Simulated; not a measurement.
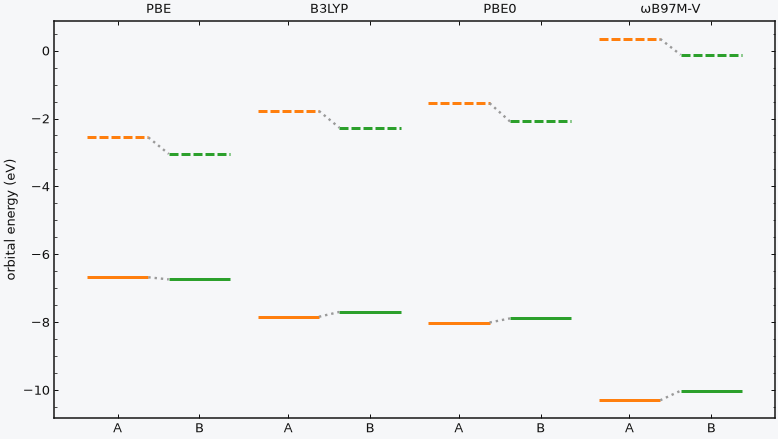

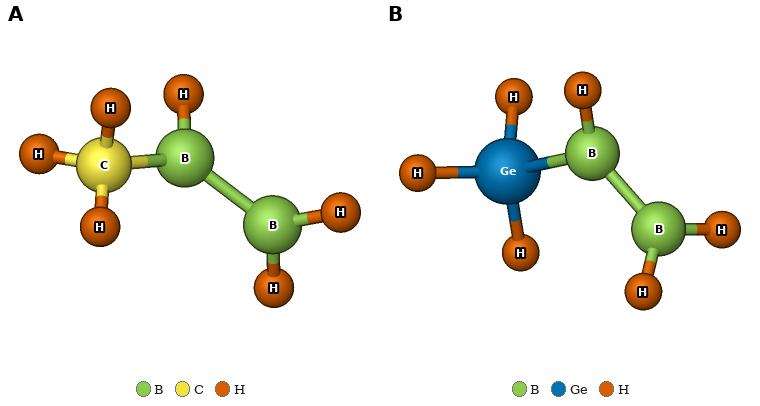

One change: A, CH₆B₂ (SMILES BBC), becomes B, B₂GeH₆ (SMILES B[BH][GeH3]). CH₃ on B is replaced by GeH₃. HOMO (solid) and LUMO (dashed) computed in def2-TZVPP at PBE0-D4/def2-TZVP geometries, both minima by their frequencies, gas phase. Empty levels above zero depend strongly on the basis.

> What does the change do to HOMO and LUMO?

PBE: the HOMO falls by 0.06 eV, the LUMO falls by 0.49 eV, and the separation goes from 4.12 to 3.70 eV. B3LYP: the HOMO rises by 0.14 eV, the LUMO falls by 0.50 eV, and the separation goes from 6.07 to 5.43 eV. PBE0: the HOMO rises by 0.12 eV, the LUMO falls by 0.54 eV, and the separation goes from 6.47 to 5.80 eV. ωB97M-V: the HOMO rises by 0.28 eV, the LUMO falls by 0.47 eV, and the separation goes from 10.65 to 9.90 eV.

> Do the functionals agree on the effect?

Not on every direction; the HOMO shift lies between −0.06 and 0.28 eV and the LUMO shift between −0.54 and −0.47 eV, while the separations themselves differ by up to 6.5 eV between functionals.
